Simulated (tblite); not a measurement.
Molecular dynamics, with input and output: C$_{5}$H$_{8}$N$_{2}$S

The run: molecular dynamics of C$_{5}$H$_{8}$N$_{2}$S, SMILES CC(C)c1ncns1. Method and program: GFN2-xTB Langevin dynamics, gas phase (tblite 0.8.0).

It belongs to a series of runs on one base structure; here: constitutional isomer.

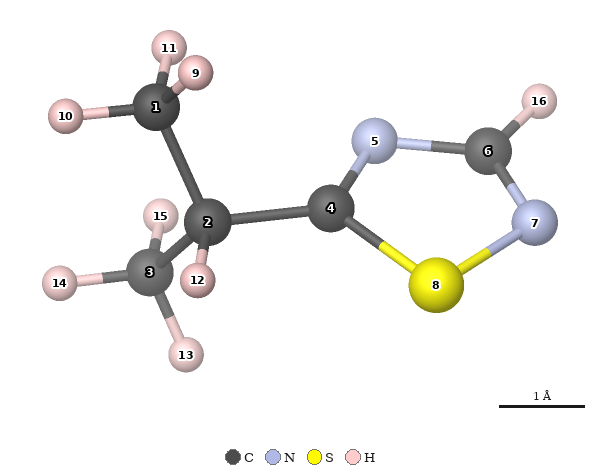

*The input geometry (ball-and-stick view, seen at a tilt; atoms are numbered from 1 in the order of the input).*

Bond lengths as drawn: C–C 1.49 to 1.53 Å, C–H 1.07 to 1.10 Å, C–N 1.29 to 1.34 Å, C–S 1.75 Å and N–S 1.63 Å.

The input:
```
{"job": {"kind": "md", "xc": "GFN2-xTB", "basis": "xTB", "temperature": 300, "steps": 2000, "every": 50}, "charge": 0, "multiplicity": 1}
C     -1.259676     1.291363     0.557010
C     -0.774123    -0.157802     0.632432
C     -1.363128    -0.988942    -0.511470
C      0.709537    -0.193483     0.547244
N      1.423926     0.306906    -0.409226
C      2.726382     0.079870    -0.174260
N      3.066018    -0.566593     0.904100
S      1.725437    -0.957279     1.747272
H     -0.866083     1.871623     1.388417
H     -2.345589     1.321081     0.594853
H     -0.923560     1.744303    -0.371589
H     -1.078668    -0.595246     1.589068
H     -1.024914    -2.021150    -0.450363
H     -2.448677    -0.975247    -0.457471
H     -1.050106    -0.576068    -1.466906
H      3.475626     0.425608    -0.863040
```

The first line tells a small driver script what to run in tblite; the rest is the geometry in Å.

Run as:
```bash
OMP_NUM_THREADS=1 python <driver script> task.json out
```

Log:
```
t/fs     T/K      E/eV
    0.0   244.0   -649.88260
   25.0   108.9   -649.57028
   50.0   212.2   -649.56926
   75.0   193.7   -649.44239
  100.0   271.0   -649.54107
  125.0   257.0   -649.46159
  150.0   316.0   -649.41712
  175.0   226.2   -649.27766
  200.0   258.4   -649.38849
  225.0   212.2   -649.40883
  250.0   244.8   -649.31893
  275.0   259.3   -649.34298
  300.0   327.5   -649.32206
  325.0   259.8   -649.34731
  350.0   349.4   -649.45063
  375.0   252.0   -649.41179
  400.0   184.3   -649.35909
  425.0   306.0   -649.44781
  450.0   247.5   -649.45999
  475.0   282.4   -649.49811
  500.0   342.7   -649.55942
  525.0   221.3   -649.33778
  550.0   272.6   -649.21211
  575.0   202.8   -649.30046
  600.0   324.5   -649.33720
  625.0   294.7   -649.26878
  650.0   384.7   -649.37563
  675.0   371.6   -649.43463
  700.0   317.3   -649.16741
  725.0   426.7   -649.29377
  750.0   401.2   -649.22938
  775.0   417.5   -649.27342
  800.0   427.4   -649.31031
  825.0   395.9   -649.26096
  850.0   330.7   -649.28481
  875.0   293.4   -649.20473
  900.0   365.5   -649.34852
  925.0   280.8   -649.28274
  950.0   328.9   -649.34273
  975.0   262.9   -649.23954
 1000.0   349.4   -649.46088
```

Trajectory as extended XYZ (Å, eV, eV/Å), 6 of the 41 frames kept, from step=0 to step=40:
```
16
Properties=species:S:1:pos:R:3:forces:R:3 step=0 time_fs=0.0 energy=-649.88260 temperature=244.0
C    -1.2597    1.2914    0.5570   -0.0008  -0.0001   0.0004
C    -0.7741   -0.1578    0.6324   -0.0007  -0.0012  -0.0018
C    -1.3631   -0.9889   -0.5115   -0.0034  -0.0013   0.0003
C     0.7095   -0.1935    0.5472   -0.0013  -0.0045  -0.0021
N     1.4239    0.3069   -0.4092    0.0005   0.0017   0.0031
C     2.7264    0.0799   -0.1743   -0.0010   0.0010   0.0010
N     3.0660   -0.5666    0.9041    0.0011   0.0041   0.0020
S     1.7254   -0.9573    1.7473    0.0041  -0.0027   0.0001
H    -0.8661    1.8716    1.3884    0.0004  -0.0003   0.0024
H    -2.3456    1.3211    0.5949   -0.0009   0.0029  -0.0003
H    -0.9236    1.7443   -0.3716    0.0000  -0.0020  -0.0046
H    -1.0787   -0.5952    1.5891    0.0066   0.0002  -0.0007
H    -1.0249   -2.0212   -0.4504   -0.0013   0.0034   0.0010
H    -2.4487   -0.9752   -0.4575   -0.0019   0.0006  -0.0058
H    -1.0501   -0.5761   -1.4669    0.0011   0.0001   0.0058
H     3.4756    0.4256   -0.8630   -0.0026  -0.0019  -0.0007
16
Properties=species:S:1:pos:R:3:forces:R:3 step=8 time_fs=200.0 energy=-649.38849 temperature=258.4
C    -1.3466    1.4471    0.6621   -1.7596   1.6561   1.0883
C    -1.0209    0.0104    0.9544   -1.1973  -0.4521  -0.1492
C    -1.9148   -0.8437   -0.0038   -1.4162   0.5616   1.3682
C     0.3815   -0.2134    0.6692    1.6658  -0.2201   0.0516
N     1.0249    0.2210   -0.3631    0.3875  -0.5028  -0.4505
C     2.2927   -0.2655   -0.4166   -1.1783  -0.2895   1.6498
N     2.6390   -1.0296    0.6124    1.9995   0.9180  -2.0817
S     1.5357   -1.1329    1.6974   -2.1827  -0.3363   0.9140
H    -0.7325    2.1928    1.1741    0.1658  -0.3929   0.2204
H    -2.4125    1.6617    1.0173    1.2001  -0.2613  -0.6223
H    -1.2684    1.6997   -0.3793   -0.0601  -0.2151  -0.4256
H    -1.2654   -0.2551    1.9988    0.2047   0.0860  -0.3338
H    -1.5852   -1.8521   -0.0716    0.1715  -0.8676   0.3027
H    -3.0138   -0.8239    0.4000    1.9609  -0.0043  -0.8990
H    -1.8544   -0.4544   -1.0029   -0.2204   0.3639  -0.2578
H     2.9639    0.0070   -1.1874    0.2589  -0.0437  -0.3751
16
Properties=species:S:1:pos:R:3:forces:R:3 step=16 time_fs=400.0 energy=-649.35909 temperature=184.3
C    -1.7882    1.3739    1.1515    0.8054  -0.8184   1.2614
C    -1.4845   -0.0973    1.3930    0.9495  -0.1196   0.7738
C    -2.3160   -1.0288    0.5510    0.0876   0.2638  -0.1992
C    -0.0218   -0.2541    1.0281   -1.9131  -0.6909   0.4155
N     0.4704    0.1412   -0.0861    2.0367  -0.3956  -0.3427
C     1.7575   -0.3622   -0.1678   -0.6200   0.3314   0.6189
N     2.1888   -1.1271    0.8028   -0.4027   0.4527  -0.3122
S     1.0048   -1.2810    1.9400    0.7477  -0.2329  -0.0595
H    -1.1245    1.8322    1.8649   -0.1106   0.9412   0.3494
H    -2.8056    1.5177    1.4035   -0.8435   0.6799  -0.1227
H    -1.4596    1.6860    0.1919   -0.2919   0.1206  -0.8462
H    -1.6408   -0.3979    2.4609    0.2637   0.5774  -0.5293
H    -2.3696   -1.9889    1.0187    0.6141  -0.9146  -0.2653
H    -3.3497   -0.7331    0.5693   -0.3518   0.5886  -0.4828
H    -1.8398   -0.9674   -0.4271   -0.7219  -0.6298  -0.1540
H     2.4418   -0.0572   -0.9415   -0.2493  -0.1539  -0.1052
16
Properties=species:S:1:pos:R:3:forces:R:3 step=24 time_fs=600.0 energy=-649.33720 temperature=324.5
C    -1.6516    1.4576    0.8569   -0.9913   0.2026  -0.9169
C    -1.5624   -0.0025    1.2030   -0.9942  -1.0010   0.6111
C    -2.4168   -0.8749    0.2438    1.1901  -0.0840   1.4185
C    -0.1705   -0.4006    1.0697    0.8697  -0.2066  -0.7735
N     0.3721   -0.3865   -0.1263    0.0587   0.3907   0.9924
C     1.6573   -0.6333   -0.0065    1.0558  -1.2500   2.0384
N     2.1473   -0.9967    1.1970   -0.2081   0.9455  -1.5448
S     1.0018   -0.8318    2.3096   -0.8971  -0.0457  -0.3004
H    -1.0199    2.1385    1.3445    1.0061   0.4122   1.2404
H    -2.6378    1.8912    0.8925   -0.6084  -0.2570   0.3418
H    -1.3690    1.5243   -0.1646    0.3181   0.0710  -1.1865
H    -1.8893   -0.2545    2.2009   -0.2327   0.3090   0.6395
H    -2.2660   -1.9236    0.4133    0.1504  -0.5743   0.5461
H    -3.4305   -0.6738    0.3769   -1.5390   0.5108   0.0041
H    -2.0726   -0.7290   -0.7203    0.3197   0.6375  -2.0074
H     2.3618   -0.6037   -0.7770    0.5022  -0.0607  -1.1029
16
Properties=species:S:1:pos:R:3:forces:R:3 step=32 time_fs=800.0 energy=-649.31031 temperature=427.4
C    -1.5319    1.4883    0.6069    0.8026  -0.8431  -0.5759
C    -1.3825    0.2887    1.5259    0.1872  -0.8341   0.6177
C    -2.3761   -0.8480    1.2321   -0.9844   0.9015   1.3951
C    -0.0115   -0.2831    1.4077   -0.0889   0.6686   0.9921
N     0.5518   -0.4386    0.2846    0.6857   0.0298  -0.8932
C     1.8566   -0.8066    0.4287   -1.0800  -0.3937  -3.0017
N     2.3069   -1.0156    1.5877    0.2832   0.1474   2.1425
S     1.1217   -0.6357    2.7461    0.3953  -0.2805  -1.3396
H    -0.8623    2.2727    0.8661    0.1430   0.9097   0.9596
H    -2.5521    1.8203    0.5364   -0.0952   0.0499  -0.2211
H    -1.0514    1.1770   -0.3081   -0.7821  -0.1816  -0.9467
H    -1.5385    0.6159    2.5385   -0.1141   0.0854   0.7174
H    -2.4946   -1.5511    2.0768    0.5316   0.1968  -0.5199
H    -3.3440   -0.3712    1.1484   -0.4418   0.0999  -0.0945
H    -2.2002   -1.3295    0.3173    0.5406  -0.7220  -0.9664
H     2.3290   -0.9929   -0.5841    0.0175   0.1661   1.7346
16
Properties=species:S:1:pos:R:3:forces:R:3 step=40 time_fs=1000.0 energy=-649.46088 temperature=349.4
C    -1.3725    1.8724    1.0108    0.8143   0.8181  -0.6559
C    -1.1759    0.6891    1.9362   -1.2358  -1.3386   0.4246
C    -2.3228   -0.4436    1.7669    0.2237   2.1512   1.0885
C     0.1413    0.1046    1.5929   -0.3923  -0.7524  -0.6052
N     0.3975   -0.5878    0.5113    0.0317   0.3677  -0.0920
C     1.7062   -0.8351    0.4340    0.6680  -0.6138  -0.3297
N     2.5294   -0.4161    1.3918   -1.6485  -0.6797  -0.7287
S     1.5520    0.2656    2.5097    1.2427   0.9588   1.1370
H    -0.6138    2.6655    1.1993   -0.0859  -0.6757  -0.0231
H    -2.2938    2.4217    1.1136   -0.5932  -0.4183   0.0655
H    -1.2243    1.5307   -0.0232   -0.2848   0.2207   0.2530
H    -1.1611    1.0464    2.9705   -0.0174  -0.1774   0.0397
H    -2.0534   -1.3888    2.2088    0.3236  -0.0445   0.0761
H    -3.2706   -0.0975    2.2726    1.0173  -0.2153  -0.6231
H    -2.4785   -0.5467    0.7203   -0.2218  -0.2367  -0.6395
H     2.0224   -1.4601   -0.4156    0.1585   0.6359   0.6128
```

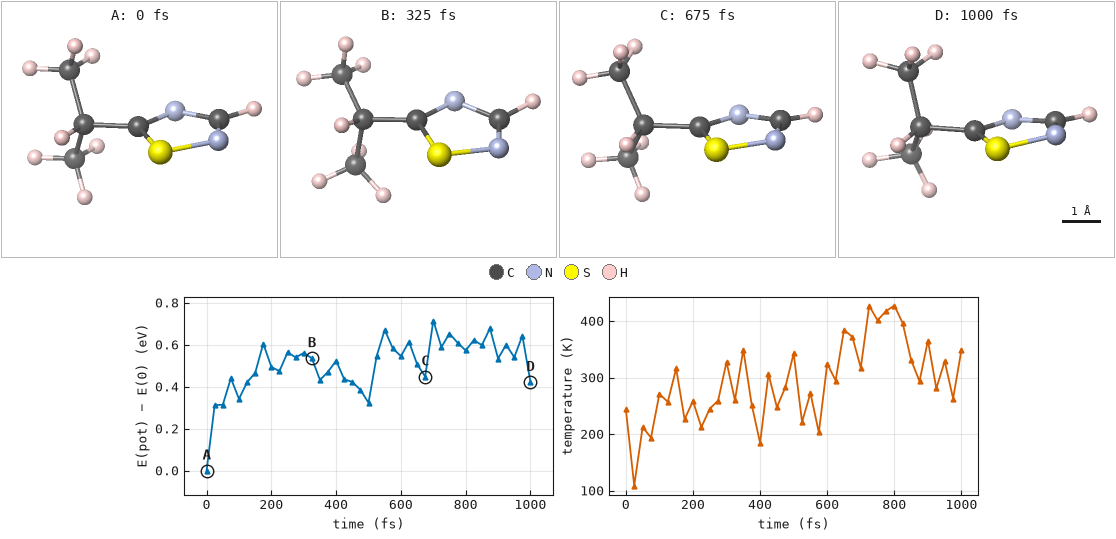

*Frames of the molecular dynamics (ball-and-stick, seen at a tilt) above the curves, on which the letters mark them.*

The trajectory kept here has 41 frames over 1000 fs. The temperature starts at 244 K, ranges from 109 to 427 K and averages 334 K over the second half. The potential energy ends 0.422 eV above its first value. After an unweighted best fit of the last frame on the first, the root-mean-square displacement is 0.24 Å, and N7 has moved furthest (0.40 Å).

Key numbers:

| quantity | value |
| --- | --- |
| outcome | finished |
| mean temperature over the second half | 334 K |
| trajectory | 41 frames kept, 1000 fs |
| hardware | 1 CPU thread, shared host |
| wall time | 44 s |
| peak memory | 0.18 GiB |

Hardware used: one thread of Intel Xeon at 2.5 GHz. The machine was shared with other jobs.
